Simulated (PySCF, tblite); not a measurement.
**C4H4BBr2Cl: geometry, infrared bands and NMR shifts**

Wanted: the infrared bands and NMR shifts of C4H4BBr2Cl (`ClB(Br)C#CCCBr`), by calculation.

Computed with tblite 0.8.0 and PySCF 2.14.0, with density-fitted response routines of our own, on a single molecule in the gas phase. Atoms count from 0, in the outputs and in this text.

**1. The starting structure**

12 atoms, charge 0, multiplicity 1; geometry from: force field or distance geometry start.

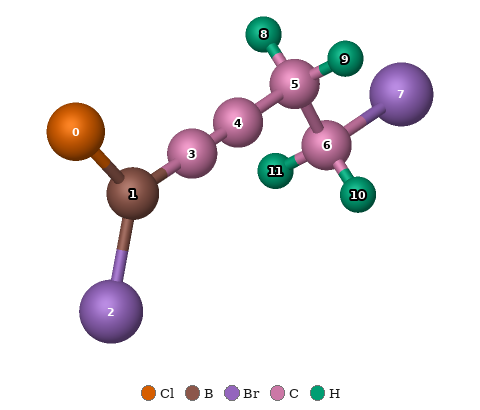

As it starts; chlorine orange, boron brown, bromine purple, carbon pink, hydrogen teal, atoms numbered.

**2. Optimising the geometry with GFN2-xTB**

What the job is given:

```
{"job": {"kind": "relax", "xc": "GFN2-xTB", "basis": "xTB"}, "charge": 0, "multiplicity": 1}
Cl    -4.192800    -0.575100    -1.315200
B     -3.032400     0.099500    -0.070300
Br    -3.712000     0.848400     1.658100
C     -1.517100    -0.029200    -0.289800
C     -0.328900    -0.141400    -0.445600
C      1.113600    -0.265300    -0.663600
C      1.876700     0.193200     0.578300
Br     3.790800     0.025400     0.299900
H      1.364900    -1.329100    -0.880500
H      1.408100     0.359500    -1.526100
H      1.641700     1.252100     0.804000
H      1.588500    -0.438700     1.457300
```

The run is started by

```console
OMP_NUM_THREADS=1 python probes_run.py task.json out
```

This one command runs all jobs of the session in turn.

What it wrote:

```text
step      E/eV     max force
  0    -668.16542    1.874
  1    -668.23289    3.530
  2    -668.37703    0.982
  3    -668.43386    0.576
  4    -668.44471    0.382
  5    -668.44951    0.158
  6    -668.45144    0.172
  7    -668.45372    0.113
  8    -668.45450    0.078
  9    -668.45486    0.049
 10    -668.45510    0.050
 11    -668.45538    0.052
 12    -668.45563    0.051
 13    -668.45581    0.027
 14    -668.45591    0.019
 15    -668.45597    0.017
 16    -668.45601    0.020
 17    -668.45605    0.018
 18    -668.45609    0.016
 19    -668.45612    0.014
 20    -668.45616    0.018
 21    -668.45622    0.025
 22    -668.45630    0.028
 23    -668.45641    0.029
 24    -668.45652    0.028
 25    -668.45659    0.023
 26    -668.45665    0.019
 27    -668.45669    0.016
 28    -668.45673    0.014
 29    -668.45676    0.017
 30    -668.45678    0.017
 31    -668.45681    0.011
 32    -668.45682    0.010
 33    -668.45684    0.014
 34    -668.45687    0.020
 35    -668.45690    0.020
 36    -668.45692    0.011
 37    -668.45693    0.011
 38    -668.45695    0.011
 39    -668.45696    0.018
 40    -668.45699    0.023
 41    -668.45702    0.020
 42    -668.45707    0.025
 43    -668.45712    0.028
 44    -668.45718    0.023
 45    -668.45724    0.024
 46    -668.45727    0.013
 47    -668.45728    0.008
```

Step by step: (not every step is listed)

| step | energy from step 0 (eV) | largest force (eV/Å) |
| --- | --- | --- |
| 0 | 0.0000 | 1.8741 |
| 1 | -0.0675 | 3.5295 |
| 2 | -0.2116 | 0.9816 |
| 3 | -0.2684 | 0.5756 |
| 4 | -0.2793 | 0.3823 |
| 5 | -0.2841 | 0.1585 |
| 6 | -0.2860 | 0.1723 |
| 7 | -0.2883 | 0.1134 |
| 8 | -0.2891 | 0.0782 |
| 11 | -0.2900 | 0.0520 |
| 14 | -0.2905 | 0.0190 |
| 17 | -0.2906 | 0.0177 |
| 20 | -0.2907 | 0.0184 |
| 23 | -0.2910 | 0.0294 |
| 26 | -0.2912 | 0.0190 |
| 29 | -0.2913 | 0.0171 |
| 32 | -0.2914 | 0.0103 |
| 35 | -0.2915 | 0.0197 |
| 38 | -0.2915 | 0.0114 |
| 41 | -0.2916 | 0.0203 |
| 42 | -0.2917 | 0.0252 |
| 43 | -0.2917 | 0.0283 |
| 44 | -0.2918 | 0.0230 |
| 45 | -0.2918 | 0.0244 |
| 46 | -0.2918 | 0.0128 |
| 47 | -0.2919 | 0.0077 |

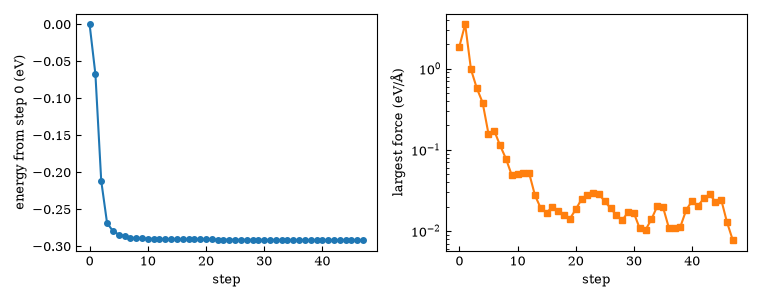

Energy and largest force along the relaxation.

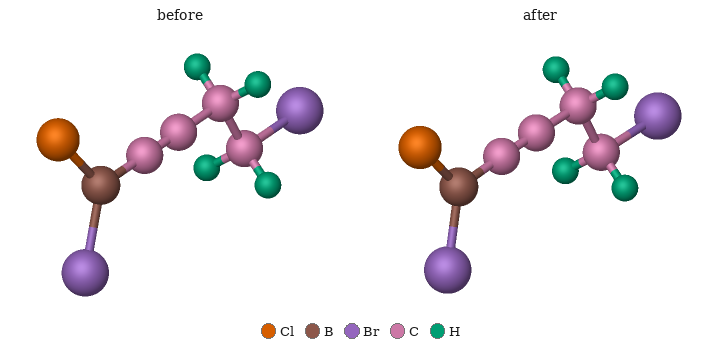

The geometry before (left) and after (right).

Distances of close pairs at the start and the end, largest changes first:

| bond | before (Å) | after (Å) | change (Å) |
| --- | --- | --- | --- |
| B1–Br2 | 2.003 | 1.890 | -0.112 |
| Cl0–B1 | 1.831 | 1.720 | -0.110 |
| B1–C3 | 1.537 | 1.500 | -0.037 |
| C6–H11 | 1.120 | 1.089 | -0.031 |
| C4–C5 | 1.464 | 1.443 | -0.021 |
| C5–H8 | 1.114 | 1.095 | -0.020 |
| C6–H10 | 1.108 | 1.089 | -0.019 |
| C6–Br7 | 1.942 | 1.954 | +0.013 |

The final coordinates are the input of the step that follows.

**3. Vibrational analysis with GFN2-xTB**

What the job is given:

```
{"job": {"kind": "ir", "xc": "GFN2-xTB", "basis": "xTB"}, "charge": 0, "multiplicity": 1}
Cl    -4.146405    -0.476031    -1.222106
B     -2.998543     0.057115    -0.056887
Br    -3.583064     0.822433     1.569706
C     -1.525594    -0.074632    -0.305848
C     -0.333441    -0.169649    -0.483644
C      1.093852    -0.271441    -0.667444
C      1.821371     0.197439     0.587834
Br     3.755681     0.061973     0.343126
H      1.354441    -1.310935    -0.890451
H      1.387882     0.340748    -1.525966
H      1.605557     1.242118     0.808631
H      1.569463    -0.419822     1.449410
```

What it wrote:

```text
mode    cm-1     km/mol
  1      18.8      0.04
  2      28.9      2.48
  3      46.2      7.91
  4     102.7      0.46
  5     127.8      0.20
  6     146.1      3.17
  7     224.6      3.29
  8     329.3     12.36
  9     335.5      9.05
 10     410.1      1.79
 11     429.6      6.98
 12     447.2     50.02
 13     642.4     27.21
 14     743.9     93.11
 15     763.4      5.12
 16     876.2    177.98
 17     960.2      1.37
 18    1048.0     16.62
 19    1103.1      1.02
 20    1204.4     36.73
 21    1222.0     66.14
 22    1227.1      0.68
 23    1307.8     12.16
 24    1426.1     10.29
 25    1439.3      1.63
 26    2299.8    405.08
 27    2946.6      1.87
 28    2962.1     10.45
 29    3001.7      4.67
 30    3002.8      8.10
```

Which atoms move in the most intense modes:

| cm⁻¹ | km/mol | atoms |
| --- | --- | --- |
| 447 | 50.0 | B1 64 %, C3 31 % |
| 642 | 27.2 | C6 67 % |
| 744 | 93.1 | B1 87 % |
| 876 | 178.0 | B1 48 %, C5 33 % |
| 1048 | 16.6 | C6 41 %, C5 41 % |
| 1204 | 36.7 | B1 24 %, H9 17 %, C3 17 %, H8 16 % |
| 1222 | 66.1 | H10 37 %, H11 31 % |
| 2300 | 405.1 | C4 52 %, C3 47 % |

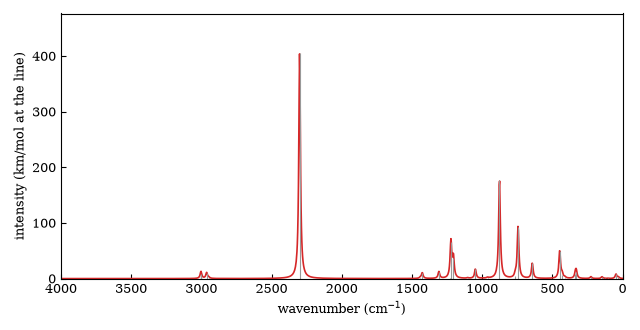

The infrared spectrum from these modes, unscaled. Lines are broadened to a width of 14 cm⁻¹ (Lorentzian).

**4. Nuclear shieldings: PBE0/pcSseg-1**

The job, as its differences from that of step 3:

```diff
@@ -1,2 +1,2 @@
-{"job": {"kind": "ir", "xc": "GFN2-xTB", "basis": "xTB"}, "charge": 0, "multiplicity": 1}
+{"job": {"kind": "nmr", "xc": "PBE0", "basis": "pcSseg-1"}, "charge": 0, "multiplicity": 1}
 Cl    -4.146405    -0.476031    -1.222106
```

Method: GIAO PBE0/pcSseg-1 NMR shielding, non-relativistic, gas phase.

What it wrote:

```text
coarse grid: 56768 points
cycle   1  E = -5786.6159381970  dE = -1.360e+00  |g| = 1.015e+00  |ddm| = 4.233e+00
cycle   2  E = -5786.6168025394  dE = -8.643e-04  |g| = 6.049e-01  |ddm| = 8.884e-01
cycle   3  E = -5786.6518886031  dE = -3.509e-02  |g| = 2.610e-01  |ddm| = 5.975e-01
cycle   4  E = -5786.6645410952  dE = -1.265e-02  |g| = 1.239e-01  |ddm| = 2.607e-01
cycle   5  E = -5786.6681211625  dE = -3.580e-03  |g| = 2.405e-02  |ddm| = 1.149e-01
cycle   6  E = -5786.6682680659  dE = -1.469e-04  |g| = 4.351e-03  |ddm| = 2.740e-02
cycle   7  E = -5786.6682720092  dE = -3.943e-06  |g| = 1.343e-03  |ddm| = 6.792e-03
final grid: 115424 points
cycle   8  E = -5786.6682369817  dE =  4.634e-07  |g| = 1.973e-03  |ddm| = 5.079e-03
cycle   9  E = -5786.6682358549  dE =  1.127e-06  |g| = 2.931e-03  |ddm| = 5.949e-03
cycle  10  E = -5786.6682379843  dE = -2.129e-06  |g| = 2.428e-04  |ddm| = 3.399e-03
cycle  11  E = -5786.6682379983  dE = -1.400e-08  |g| = 6.822e-05  |ddm| = 2.481e-04
cycle  12  E = -5786.6682379995  dE = -1.173e-09  |g| = 1.424e-05  |ddm| = 7.001e-05
cycle  13  E = -5786.6682379996  dE = -6.003e-11  |g| = 1.101e-06  |ddm| = 1.259e-05
converged SCF energy = -5786.6682379996

GIAO shielding tensors (ppm)
atom      isotropic    diamagn.    paramagn.     s11        s22        s33       span
  0 Cl     642.629    1145.551    -502.922    321.388    698.218    908.282    586.895
  1 B       52.681     194.056    -141.375     24.398     37.784     95.861     71.462
  2 Br    2038.959    3123.051   -1084.092   1330.326   2357.708   2428.842   1098.516
  3 C       91.070     260.650    -169.580      0.057      5.560    267.594    267.537
  4 C       59.127     267.242    -208.115    -17.515      2.131    192.766    210.281
  5 C      158.804     252.471     -93.667    137.985    154.746    183.680     45.694
  6 C      145.113     245.103     -99.990    115.738    143.252    176.349     60.610
  7 Br    2276.258    3120.242    -843.984   1770.644   2039.487   3018.643   1247.999
  8 H       28.717      28.601       0.116     22.767     30.342     33.043     10.276
  9 H       28.717      28.559       0.158     22.835     30.317     32.998     10.163
 10 H       28.087      28.917      -0.830     20.976     28.249     35.037     14.061
 11 H       28.104      28.928      -0.823     21.025     28.295     34.993     13.968
```

It took 92 s on 1 thread of Arm Neoverse N1, shared host; peak memory 0.91 GiB.

Shifts follow as δ = σ(reference) − σ, with reference shieldings (ppm) from runs at the same level and on the same kind of geometry: ¹H TMS 31.72, ¹³C TMS 186.9, ¹¹B BF3·OEt2 100.1, ³⁵Cl HCl 950, ⁷⁹Br HBr 2622. The references are single molecules in the gas phase. Atoms listed in one row are averaged.

| atoms | environment | σ (ppm) | δ (ppm) | δ scaled to CDCl3 |
| --- | --- | --- | --- | --- |
| C4 | alkyne carbon | 59.1 | 127.8 | 122.8 |
| C3 | alkyne carbon | 91.1 | 95.9 | 91.6 |
| C6 | sp3 CH2 bonded to Br | 145.1 | 41.8 | 24.0 |
| C5 | propargylic sp3 CH2 | 158.8 | 28.1 | 25.5 |
| H10, H11 | hydrogen on an sp3 CH2 bonded to Br | 28.10 | 3.62 | 3.52 |
| H8, H9 | hydrogen on a propargylic sp3 CH2 | 28.72 | 3.00 | 2.93 |
| Cl0 | chlorine bonded to B | 643 | 307 | – |
| B1 | boron bonded to C, Br, Cl | 52.7 | 47.4 | – |
| Br2 | bromine bonded to B | 2039 | 583 | – |
| Br7 | bromine bonded to C | 2276 | 346 | – |

The scaled column applies a straight-line fit of computed shieldings to shifts measured in CDCl3, with any fitted terms for Cl, Br or S neighbours (root-mean-square error 0.16 ppm for H, 1.9 ppm for C).

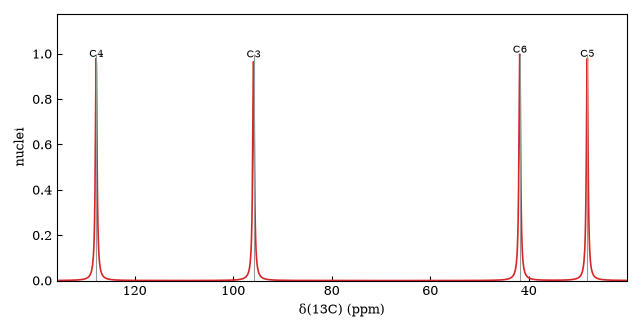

¹³C lines at the computed shifts, without couplings. Lines are broadened to a width of 0.40 ppm (Lorentzian).

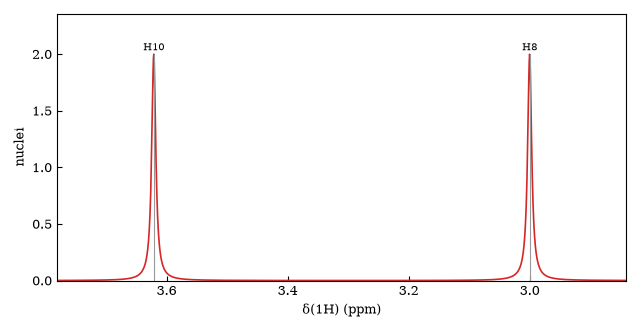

¹H lines at the computed shifts, without couplings. Lines are broadened to a width of 0.01 ppm (Lorentzian).

The run also stored atomic charges by several schemes (e):

| atoms | Mulliken | IAO | Hirshfeld | ESP fit |
| --- | --- | --- | --- | --- |
| Cl0 | -0.15 | -0.01 | -0.05 | -0.08 |
| B1 | 0.48 | 0.05 | 0.14 | 0.22 |
| Br2 | -0.18 | 0.02 | -0.04 | -0.07 |
| C3 | -0.26 | -0.18 | -0.15 | -0.21 |
| C4 | -0.08 | 0.04 | 0.01 | -0.02 |
| C5 | -0.16 | -0.28 | -0.05 | 0.12 |
| C6 | -0.19 | -0.28 | -0.04 | -0.50 |
| Br7 | -0.17 | -0.07 | -0.05 | -0.09 |

IAO charges:

| atom | value (e) |
| --- | --- |
| Cl0 | -0.01 |
| B1 | 0.05 |
| Br2 | 0.02 |
| C3 | -0.18 |
| C4 | 0.04 |
| C5 | -0.28 |
| C6 | -0.28 |
| Br7 | -0.07 |
| H8 | 0.18 |
| H9 | 0.19 |
| H10 | 0.17 |
| H11 | 0.17 |

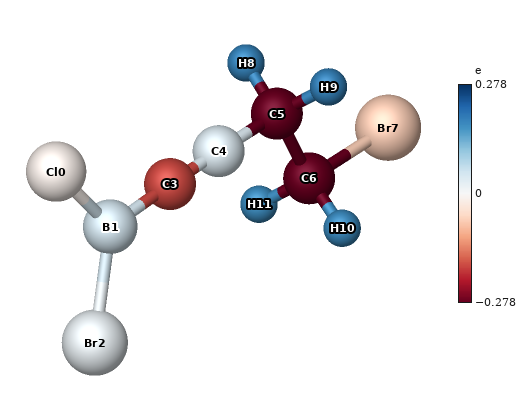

IAO charges, as colours on the atoms.

Mayer bond orders: Cl0–B1 1.15, B1–Br2 1.10, B1–C3 1.11, C3–C4 2.55, C4–C5 1.14, C5–C6 1.02, C6–Br7 1.01.

The fields below are evaluated on a grid from the run's orbitals.

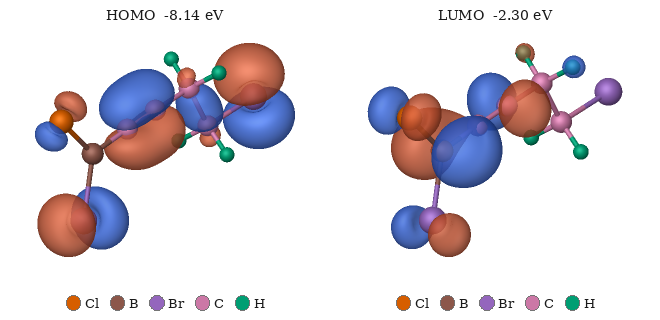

PBE0/pcSseg-1 orbitals near the gap, drawn at the value that encloses 70 % of each; the two colours are the two signs.

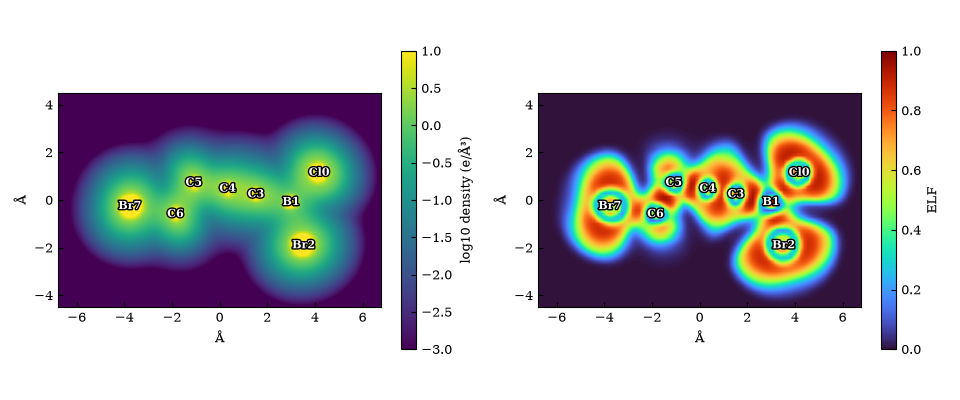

Density (left) and ELF (right) in a plane through or near 8 of the atoms.

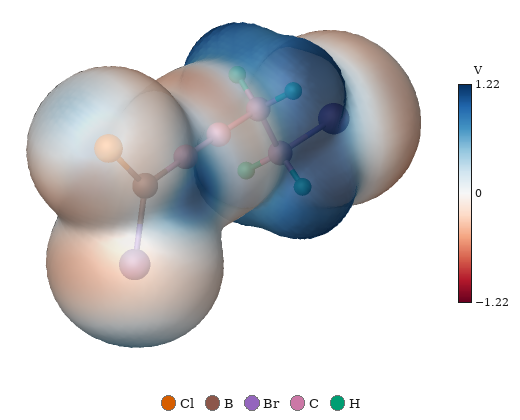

Electrostatic potential on the surface of density 0.002 e/bohr³; red is low, blue high. It runs from -0.44 V near Br7 to 1.22 V near H9.

**5. What came out**

```
                                                              quantity                        value
                             strongest single infrared mode (GFN2-xTB)        2300 cm⁻¹, 405 km/mol
                                          zero-point energy (GFN2-xTB)                44.1 kcal/mol
                                ¹³C shifts against TMS (PBE0/pcSseg-1)  127.8, 95.9, 41.8, 28.1 ppm
¹H shifts against TMS (PBE0/pcSseg-1, means over atoms taken as alike)               3.62, 3.00 ppm
                               ³⁵Cl shifts against HCl (PBE0/pcSseg-1)                      307 ppm
                           ¹¹B shifts against BF3·OEt2 (PBE0/pcSseg-1)                     47.4 ppm
                               ⁷⁹Br shifts against HBr (PBE0/pcSseg-1)                 583, 346 ppm
                                 surface potential, least and greatest           -0.44 V and 1.22 V
```

What this shows: Over 47 steps the energy fell by 0.292 eV; of the close pairs, B1–Br2 changed most, 2.003 to 1.890 Å. No mode is imaginary among the 30: a minimum at this level. The strongest single mode, at 2300 cm⁻¹, moves mainly C4 and C3. GFN2-xTB is a fitted tight-binding method: band positions and strengths are rough. Its intensities can rank the bands wrongly. C6 stands next to heavy halogen, whose spin-orbit shielding this run leaves out, so the computed shift lies too far downfield, most of all for carbon beside Br or I. H10, H11 (mean) (hydrogen on an sp3 CH2 bonded to Br) lies farthest downfield among hydrogen, at 3.62 ppm; its carbon carries Br, hence the downfield position. At PBE0/pcSseg-1: The widest tensor belongs to Br7: span 1248 ppm, with a paramagnetic part of -844 ppm. By nearest atom (PBE0/pcSseg-1), the HOMO sits on Br7 30 %; Br2 19 % and the LUMO on B1 44 %; C4 21 %. Spin-orbit coupling is left out, which matters for shieldings and couplings at and beside the heavy atoms.
